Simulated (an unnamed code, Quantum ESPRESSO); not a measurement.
# Mode couplings of ZnNi in the L10 ordering in a second program, part 2 of 4

Each step names its level of theory.

So far. Step 2 (Tight relaxation): The largest force is now zero by symmetry and the largest stress component 9.3e-4 GPa. Step 3 (Second program, ground state): With these potentials, mesh and smearing the cell is at -0.20 GPa. The relaxed cell has a = 2.659, c = 3.244 Å (conventional setting).

The structure was built from a prototype and need not be the compound's stable phase.

## 4. Phonons and couplings with ph.x: Fermi–Dirac smearing of 0.1 eV

Level of this step: DFT PBEsol, scalar-relativistic, plane waves, GBRV ultrasoft pseudopotentials (Quantum ESPRESSO).

ph.x gives each mode's frequency and linewidth; λ of a mode follows from Gaussian double-delta sums over the k mesh, here at four widths.

ph.in reads:

```
phonons and couplings
&inputph
   prefix = 'x'
   outdir = './tmp'
   tr2_ph = 1.0d-15
   fildyn = 'x.dyn'
   fildvscf = 'dvscf'
   ldisp = .true.
   nq1 = 2
   nq2 = 2
   nq3 = 2
   electron_phonon = 'simple'
   el_ph_ngauss = 0
   el_ph_sigma = 0.00734986
   el_ph_nsigma = 4
   alpha_mix(1) = 0.5
   amass(1) = 58.6934
   amass(2) = 65.38
/
```

On the command line:

```sh
OMP_NUM_THREADS=1 mpirun -n 4 ph.x -nk 4 -in ph.in > ph.x.log
```

Output:

```text
[banner, memory and clock lines left out]
Program PHONON v.7.5

     ./tmp/x.save/

     IMPORTANT: XC functional enforced from input :
     Exchange-correlation= PBESOL
                           (   1   4  10   8   0   0   0)
     Any further DFT definition will be discarded
     Please, verify this is what you really want

     G-vector sticks info

     Check: negative core charge=   -0.000010
     Reading collected, re-writing distributed wavefunctions in ./tmp/

     Dynamical matrices for ( 2, 2, 2)  uniform grid of q-points
     (   6 q-points):
       N         xq(1)         xq(2)         xq(3)
       1   0.000000000   0.000000000   0.000000000
       2   0.000000000   0.000000000  -0.409733270
       3   0.000000000  -0.500000000   0.000000000
       4   0.000000000  -0.500000000  -0.409733270
       5  -0.500000000  -0.500000000   0.000000000
       6  -0.500000000  -0.500000000  -0.409733270

     Number and degeneracy of irreps per q-point
       N         xq(1)         xq(2)         xq(3)   N irreps
       1   0.000000000   0.000000000   0.000000000       4
        1   1   2   2
       2   0.000000000   0.000000000  -0.409733270       4
        1   2   1   2
       3   0.000000000  -0.500000000   0.000000000       6
     No degeneracy
       4   0.000000000  -0.500000000  -0.409733270       6
     No degeneracy
       5  -0.500000000  -0.500000000   0.000000000       4
        1   1   2   2
       6  -0.500000000  -0.500000000  -0.409733270       4
        1   2   1   2

     Saving dvscf to file. Distribute only q points, not irreducible representations.

     Calculation of q =    0.0000000   0.0000000   0.0000000

     phonons and couplings

     bravais-lattice index     =            6
     lattice parameter (alat)  =       5.0239  a.u.
     unit-cell volume          =     154.7340 (a.u.)^3
     number of atoms/cell      =            2
     number of atomic types    =            2
     kinetic-energy cut-off    =      52.0000  Ry
     charge density cut-off    =     416.0000  Ry
     convergence threshold     =      1.0E-15
     beta                      =       0.5000
     number of iterations used =            4
     Exchange-correlation= PBESOL
                           (   1   4  10   8   0   0   0)

     celldm(1)=    5.02388  celldm(2)=    0.00000  celldm(3)=    1.22031
     celldm(4)=    0.00000  celldm(5)=    0.00000  celldm(6)=    0.00000

     crystal axes: (cart. coord. in units of alat)
               a(1) = (  1.0000  0.0000  0.0000 )
               a(2) = (  0.0000  1.0000  0.0000 )
               a(3) = (  0.0000  0.0000  1.2203 )

     reciprocal axes: (cart. coord. in units 2 pi/alat)
               b(1) = (  1.0000  0.0000  0.0000 )
               b(2) = (  0.0000  1.0000  0.0000 )
               b(3) = (  0.0000  0.0000  0.8195 )

     Atoms inside the unit cell:

     Cartesian axes

     site n.  atom      mass           positions (alat units)
        1  Ni     58.6934   tau(    1) = (    0.00000    0.00000    0.00000  )
        2  Zn     65.3800   tau(    2) = (    0.50000    0.50000    0.61015  )

     Computing dynamical matrix for
                    q = (   0.0000000   0.0000000   0.0000000 )

     17 Sym.Ops. (with q -> -q+G )

     G cutoff =  265.9570  (  22091 G-vectors)     FFT grid: ( 36, 36, 40)
     G cutoff =  132.9785  (   7897 G-vectors)  smooth grid: ( 24, 24, 30)

     number of k points=    60  Fermi-Dirac smearing, width (Ry)=  0.0073

     PseudoPot. # 1 for Ni read from file:
     ./pseudo/Ni.upf
     Pseudo is Ultrasoft + core correction, Zval = 18.0
     Using radial grid of  865 points,  6 beta functions with:
                l(1) =   0
                l(2) =   0
                l(3) =   1
                l(4) =   1
                l(5) =   2
                l(6) =   2
     Q(r) pseudized with 10 coefficients,  rinner =    0.980   0.980   0.980
                                                       0.980   0.980

     PseudoPot. # 2 for Zn read from file:
     ./pseudo/Zn.upf
     Pseudo is Ultrasoft, Zval = 20.0
     Using radial grid of  943 points,  6 beta functions with:
                l(1) =   0
                l(2) =   0
                l(3) =   1
                l(4) =   1
                l(5) =   2
                l(6) =   2
     Q(r) pseudized with  8 coefficients,  rinner =    1.100   1.100   1.100
                                                       1.100   1.100

     Mode symmetry, D_4h(4/mmm) point group:

     Atomic displacements:
     There are    4 irreducible representations

     Representation     1      1 modes -  To be done

     Representation     2      1 modes -  To be done

     Representation     3      2 modes -  To be done

     Representation     4      2 modes -  To be done

     Alpha used in Ewald sum =   2.8000

     Representation #   1 mode #   1

     Self-consistent Calculation

     Pert. #  1: Fermi energy shift (Ry) =     0.0000E+00     0.0000E+00

      thresh= 1.000E-02 alpha_mix =  0.500 |ddv_scf|^2 =  2.396E-04

     Pert. #  1: Fermi energy shift (Ry) =     0.0000E+00     0.0000E+00

      thresh= 1.548E-03 alpha_mix =  0.500 |ddv_scf|^2 =  5.837E-06

     Pert. #  1: Fermi energy shift (Ry) =     0.0000E+00     0.0000E+00

      thresh= 2.416E-04 alpha_mix =  0.500 |ddv_scf|^2 =  5.541E-07

     Pert. #  1: Fermi energy shift (Ry) =     0.0000E+00     0.0000E+00

      thresh= 7.444E-05 alpha_mix =  0.500 |ddv_scf|^2 =  1.525E-09

     Pert. #  1: Fermi energy shift (Ry) =     0.0000E+00     0.0000E+00

      thresh= 3.905E-06 alpha_mix =  0.500 |ddv_scf|^2 =  2.494E-11

     Pert. #  1: Fermi energy shift (Ry) =     0.0000E+00     0.0000E+00

      thresh= 4.994E-07 alpha_mix =  0.500 |ddv_scf|^2 =  7.962E-13

     Pert. #  1: Fermi energy shift (Ry) =     0.0000E+00     0.0000E+00

      thresh= 8.923E-08 alpha_mix =  0.500 |ddv_scf|^2 =  1.652E-14

     Pert. #  1: Fermi energy shift (Ry) =     0.0000E+00     0.0000E+00

      thresh= 1.285E-08 alpha_mix =  0.500 |ddv_scf|^2 =  8.659E-18

     End of self-consistent calculation

     Convergence has been achieved

     Representation #   2 mode #   2

     Self-consistent Calculation

     Pert. #  1: Fermi energy shift (Ry) =     0.0000E+00     0.0000E+00

      thresh= 1.000E-02 alpha_mix =  0.500 |ddv_scf|^2 =  3.051E-04

     Pert. #  1: Fermi energy shift (Ry) =     0.0000E+00     0.0000E+00

      thresh= 1.747E-03 alpha_mix =  0.500 |ddv_scf|^2 =  1.193E-05

     Pert. #  1: Fermi energy shift (Ry) =     0.0000E+00     0.0000E+00

      thresh= 3.454E-04 alpha_mix =  0.500 |ddv_scf|^2 =  1.438E-06

     Pert. #  1: Fermi energy shift (Ry) =     0.0000E+00     0.0000E+00

[...]
0.980   0.980

     PseudoPot. # 2 for Zn read from file:
     ./pseudo/Zn.upf
     Pseudo is Ultrasoft, Zval = 20.0
     Using radial grid of  943 points,  6 beta functions with:
[...]
Q(r) pseudized with  8 coefficients,  rinner =    1.100   1.100   1.100
                                                       1.100   1.100

     atomic species   valence    mass     pseudopotential
     Ni               18.00    58.69340     Ni( 1.00)
     Zn               20.00    65.38000     Zn( 1.00)

     16 Sym. Ops., with inversion, found

   Cartesian axes

     site n.     atom                  positions (alat units)
         1        Ni     tau(   1) = (   0.0000000   0.0000000   0.0000000  )
         2        Zn     tau(   2) = (   0.5000000   0.5000000   0.6101530  )

     number of k points=   120  Fermi-Dirac smearing, width (Ry)=  0.0073

     Number of k-points >= 100: set verbosity='high' to print them.

     Dense  grid:    22091 G-vectors     FFT dimensions: (  36,  36,  40)

     Smooth grid:     7897 G-vectors     FFT dimensions: (  24,  24,  30)

     Check: negative core charge=   -0.000010

     The potential is recalculated from file :
     ./tmp/_ph0/x.q_6/x.save/charge-density

     Starting wfcs are   26 atomic +    3 random wfcs

     Band Structure Calculation
     Davidson diagonalization with overlap

     ethr =  2.63E-11,  avg # of iterations = 15.4

     End of band structure calculation

     Number of k-points >= 100: set verbosity='high' to print the bands.

     the Fermi energy is    17.3310 ev

     Writing config to output data dir ./tmp/_ph0/x.q_6/x.save/ :
     XML data file

     phonons and couplings

     bravais-lattice index     =            6
     lattice parameter (alat)  =       5.0239  a.u.
     unit-cell volume          =     154.7340 (a.u.)^3
     number of atoms/cell      =            2
     number of atomic types    =            2
     kinetic-energy cut-off    =      52.0000  Ry
     charge density cut-off    =     416.0000  Ry
     convergence threshold     =      1.0E-15
     beta                      =       0.5000
     number of iterations used =            4
     Exchange-correlation= PBESOL
                           (   1   4  10   8   0   0   0)

     celldm(1)=    5.02388  celldm(2)=    0.00000  celldm(3)=    1.22031
     celldm(4)=    0.00000  celldm(5)=    0.00000  celldm(6)=    0.00000

     crystal axes: (cart. coord. in units of alat)
               a(1) = (  1.0000  0.0000  0.0000 )
               a(2) = (  0.0000  1.0000  0.0000 )
               a(3) = (  0.0000  0.0000  1.2203 )

     reciprocal axes: (cart. coord. in units 2 pi/alat)
               b(1) = (  1.0000  0.0000  0.0000 )
               b(2) = (  0.0000  1.0000  0.0000 )
               b(3) = (  0.0000  0.0000  0.8195 )

     Atoms inside the unit cell:

     Cartesian axes

     site n.  atom      mass           positions (alat units)
        1  Ni     58.6934   tau(    1) = (    0.00000    0.00000    0.00000  )
        2  Zn     65.3800   tau(    2) = (    0.50000    0.50000    0.61015  )

     Computing dynamical matrix for
                    q = (  -0.5000000  -0.5000000  -0.4097333 )

     17 Sym.Ops. (with q -> -q+G )

     G cutoff =  265.9570  (  22091 G-vectors)     FFT grid: ( 36, 36, 40)
     G cutoff =  132.9785  (   7897 G-vectors)  smooth grid: ( 24, 24, 30)

     number of k points=   120  Fermi-Dirac smearing, width (Ry)=  0.0073

     PseudoPot. # 1 for Ni read from file:
     ./pseudo/Ni.upf
     Pseudo is Ultrasoft + core correction, Zval = 18.0
     Using radial grid of  865 points,  6 beta functions with:
[...]
l(5) =   2
                l(6) =   2
     Q(r) pseudized with 10 coefficients,  rinner =    0.980   0.980   0.980
                                                       0.980   0.980

     PseudoPot. # 2 for Zn read from file:
     ./pseudo/Zn.upf
     Pseudo is Ultrasoft, Zval = 20.0
     Using radial grid of  943 points,  6 beta functions with:
                l(1) =   0
                l(2) =   0
                l(3) =   1
                l(4) =   1
                l(5) =   2
                l(6) =   2
     Q(r) pseudized with  8 coefficients,  rinner =    1.100   1.100   1.100
                                                       1.100   1.100

     Mode symmetry, D_4h(4/mmm) point group:

     Atomic displacements:
     There are    4 irreducible representations

     Representation     1      1 modes -  To be done

     Representation     2      2 modes -  To be done

     Representation     3      1 modes -  To be done

     Representation     4      2 modes -  To be done

     Alpha used in Ewald sum =   2.8000

     Representation #   1 mode #   1

     Self-consistent Calculation

[...]
End of self-consistent calculation

     Convergence has been achieved

     Representation #   2 modes #   2   3

     Self-consistent Calculation

[...]
End of self-consistent calculation

     Convergence has been achieved

     Representation #   3 mode #   4

     Self-consistent Calculation

[...]
thresh= 4.074E-09 alpha_mix =  0.500 |ddv_scf|^2 =  4.803E-17

     End of self-consistent calculation

     Convergence has been achieved

     Representation #   4 modes #   5   6

     Self-consistent Calculation

      thresh= 1.000E-02 alpha_mix =  0.500 |ddv_scf|^2 =  7.926E-05

      thresh= 8.903E-04 alpha_mix =  0.500 |ddv_scf|^2 =  1.013E-06

      thresh= 1.006E-04 alpha_mix =  0.500 |ddv_scf|^2 =  1.171E-07

      thresh= 3.422E-05 alpha_mix =  0.500 |ddv_scf|^2 =  4.658E-10

      thresh= 2.158E-06 alpha_mix =  0.500 |ddv_scf|^2 =  2.363E-12

      thresh= 1.537E-07 alpha_mix =  0.500 |ddv_scf|^2 =  2.795E-13

      thresh= 5.287E-08 alpha_mix =  0.500 |ddv_scf|^2 =  9.401E-16

     End of self-consistent calculation

     Convergence has been achieved

     Number of q in the star =    1
     List of q in the star:
          1  -0.500000000  -0.500000000  -0.409733270

     Diagonalizing the dynamical matrix

     q = (   -0.500000000  -0.500000000  -0.409733270 )

 **************************************************************************
     freq (    1) =       5.687747 [THz] =     189.722814 [cm-1]
     freq (    2) =       5.770808 [THz] =     192.493422 [cm-1]
     freq (    3) =       6.283643 [THz] =     209.599781 [cm-1]
     freq (    4) =       6.283643 [THz] =     209.599781 [cm-1]
     freq (    5) =       6.507721 [THz] =     217.074204 [cm-1]
     freq (    6) =       6.507721 [THz] =     217.074204 [cm-1]
 **************************************************************************

     Mode symmetry, D_4h(4/mmm) point group:

     freq (   1-   1) =        189.7  [cm-1]   --> B_2g X_3  M_3
     freq (   2-   2) =        192.5  [cm-1]   --> A_2u X_4' M_4'
     freq (   3-   4) =        209.6  [cm-1]   --> E_u  X_5' M_5'
     freq (   5-   6) =        217.1  [cm-1]   --> E_g  X_5  M_5

     Gaussian Broadening:   0.007 Ry, ngauss=   0
     DOS =  3.456380 states/spin/Ry/Unit Cell at Ef= 17.314159 eV
     double delta at Ef =  0.000011
[...]
Gaussian Broadening:   0.015 Ry, ngauss=   0
     DOS =  2.844248 states/spin/Ry/Unit Cell at Ef= 17.325804 eV
     double delta at Ef =  2.102332
[...]
Gaussian Broadening:   0.022 Ry, ngauss=   0
     DOS =  3.517087 states/spin/Ry/Unit Cell at Ef= 17.335067 eV
     double delta at Ef = 14.474637
[...]
lambda(    5)=  0.0094   gamma=    1.33 GHz
     lambda(    6)=  0.0094   gamma=    1.33 GHz

     Gaussian Broadening:   0.029 Ry, ngauss=   0
     DOS =  4.359026 states/spin/Ry/Unit Cell at Ef= 17.343826 eV
     double delta at Ef = 29.722229
     lambda(    1)=  0.0037   gamma=    0.50 GHz
     lambda(    2)=  0.0381   gamma=    5.28 GHz
     lambda(    3)=  0.0164   gamma=    2.70 GHz
     lambda(    4)=  0.0164   gamma=    2.70 GHz
     lambda(    5)=  0.0127   gamma=    2.24 GHz
     lambda(    6)=  0.0127   gamma=    2.24 GHz
```

This step gave:

```
highest frequency, solved or plainly interpolated : 280.6 cm⁻¹
omega log against width                           : 22.84, 21.77, 20.31, 18.13 meV, at widths 0.1 to 0.4 eV
```

As ph.x prints them, no sum rule imposed; at the zone centre the sum is no linewidth. Double-delta sums:

```tsv
q1	q2	q3	star	mode	omega (meV)	lambda_q, sigma 0.1 eV	lambda_q, sigma 0.2 eV	lambda_q, sigma 0.3 eV	lambda_q, sigma 0.4 eV	half width at sigma 0.2 (meV)
0	0	0	1	1	-1.519	0	0	0	0	0
0	0	0	1	2	-1.519	0	0	0	0	0
0	0	0	1	3	-1.377	0	0	0	0	4.14e-5
0	0	0	1	4	27.58	0	0	1.00e-4	3.00e-4	0
0	0	0	1	5	27.58	0	0	1.00e-4	3.00e-4	0
0	0	0	1	6	33.45	1.00e-4	0.0052	0.0059	0.0052	0.003846
0	0	-0.5	1	1	19.56	0	0	2.00e-4	5.00e-4	0
0	0	-0.5	1	2	19.56	0	0	2.00e-4	5.00e-4	0
0	0	-0.5	1	3	20.45	0	3.00e-4	0.0047	0.0104	8.27e-5
0	0	-0.5	1	4	20.45	0	3.00e-4	0.0047	0.0104	8.27e-5
0	0	-0.5	1	5	24.07	0	1.00e-4	0.0013	0.0027	4.14e-5
0	0	-0.5	1	6	26.48	3.00e-4	0.0192	0.027	0.0267	0.00885
0	-0.5	0	2	1	19.17	0	1.00e-4	8.00e-4	0.0018	4.14e-5
0	-0.5	0	2	2	20.66	0	1.00e-4	0.003	0.0111	4.14e-5
0	-0.5	0	2	3	23.22	0	2.00e-4	7.00e-4	0.0016	4.14e-5
0	-0.5	0	2	4	24.94	0.0041	0.0165	0.0143	0.0132	0.006741
0	-0.5	0	2	5	26.83	0.0689	0.0609	0.0442	0.0368	0.02878
0	-0.5	0	2	6	29.01	0.0472	0.0525	0.0469	0.0402	0.02903
0	-0.5	-0.5	2	1	8.765	0	7.00e-4	0.0327	0.0976	4.14e-5
0	-0.5	-0.5	2	2	12.28	0.0089	0.039	0.0321	0.0299	0.003846
0	-0.5	-0.5	2	3	18.87	0	3.00e-4	0.0028	0.0054	4.14e-5
0	-0.5	-0.5	2	4	21.19	0	0.0276	0.0654	0.0664	0.008147
0	-0.5	-0.5	2	5	34.08	0	1.00e-4	0.0012	0.0028	8.27e-5
0	-0.5	-0.5	2	6	34.79	7.00e-4	0.0035	0.0039	0.0046	0.002812
-0.5	-0.5	0	1	1	17.59	0.0895	0.0747	0.0548	0.0494	0.01518
-0.5	-0.5	0	1	2	17.59	0.0895	0.0747	0.0548	0.0494	0.01518
-0.5	-0.5	0	1	3	22.13	2.00e-4	0.0139	0.0195	0.0189	0.004467
-0.5	-0.5	0	1	4	27.61	0	0.002	0.0033	0.0046	9.93e-4
-0.5	-0.5	0	1	5	33.81	0.015	0.0115	0.0058	0.0047	0.008644
-0.5	-0.5	0	1	6	33.81	0.015	0.0115	0.0058	0.0047	0.008644
-0.5	-0.5	-0.5	1	1	23.52	0	6.00e-4	0.0031	0.0037	2.07e-4
-0.5	-0.5	-0.5	1	2	23.87	0	0.0047	0.0229	0.0381	0.001778
-0.5	-0.5	-0.5	1	3	25.99	0	5.00e-4	0.0057	0.0164	2.07e-4
-0.5	-0.5	-0.5	1	4	25.99	0	5.00e-4	0.0057	0.0164	2.07e-4
-0.5	-0.5	-0.5	1	5	26.91	0	0.0016	0.0094	0.0127	7.86e-4
-0.5	-0.5	-0.5	1	6	26.91	0	0.0016	0.0094	0.0127	7.86e-4
```

Mean over the q mesh without its centre; few wavevectors enter, so none of the widths can be taken as converged. Coupling constant λ, lambda against Gaussian width:

```tsv
Gaussian width (eV)	coupling constant λ, lambda
0.100	0.0670
0.200	0.0887
0.300	0.105
0.400	0.129
```

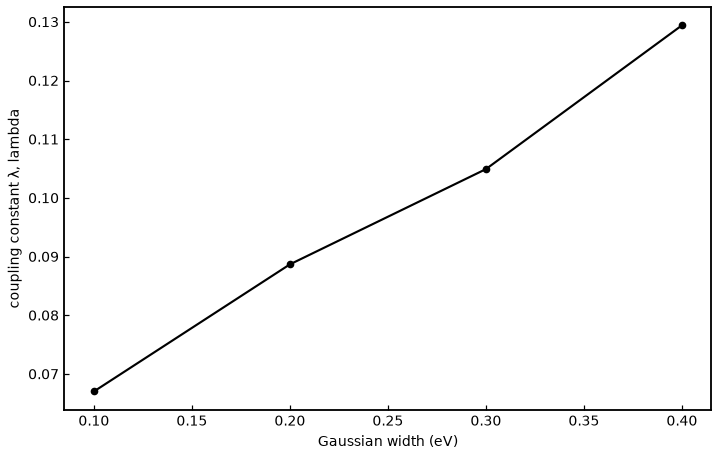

Coupling constant λ, lambda against Gaussian width.

λ runs from 0.0670 at 0.1 eV to 0.129 at 0.4 eV.

[end of part 2 of 4]

[Logs are printed without paths, hosts, clocks, repeated set-up lines and the standing remarks that a program may print on its own settings, such as how far it seeks lower states.]

[Hosts, paths, dates, database ids (printed as entryN), source tags and the programs' standing remarks are cut or masked in the printed files.]
